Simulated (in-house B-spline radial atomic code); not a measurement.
The Po⁵¹⁺ ion in the configuration [Ar] 3d10 4s2 4p2 7d1 (open shells shared over both j by 2j + 1). Method: Dirac-Hartree-Fock, average of configuration, Fermi nucleus, basis-set limit; computed with an in-house B-spline radial code.

Wanted: the radial probability densities P² (large components) of 4p1/2 and 7d3/2, each times its occupation.

4p1/2: outer maximum at 0.321 bohr, ⟨r⟩ = 0.325 bohr, 2 nodes, eigenvalue −3177 eV; 7d3/2: outer maximum at 1.37 bohr, ⟨r⟩ = 1.24 bohr, 4 nodes, eigenvalue −821.8 eV.

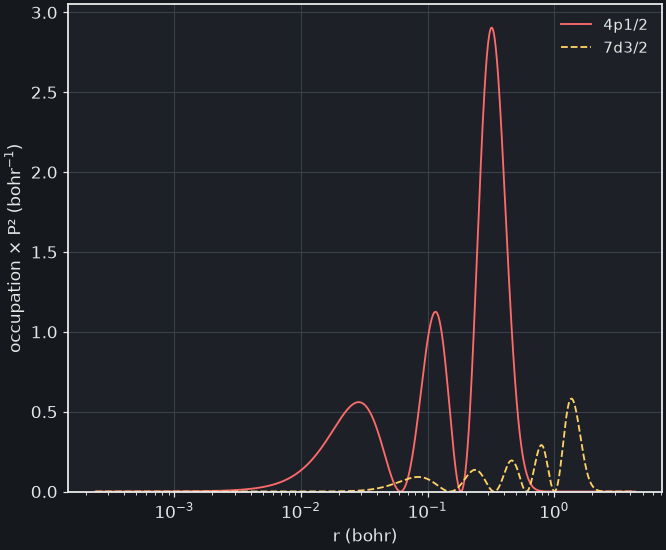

Run time: the calculation behind this took 0.67 s of wall time on one thread (processor not recorded).
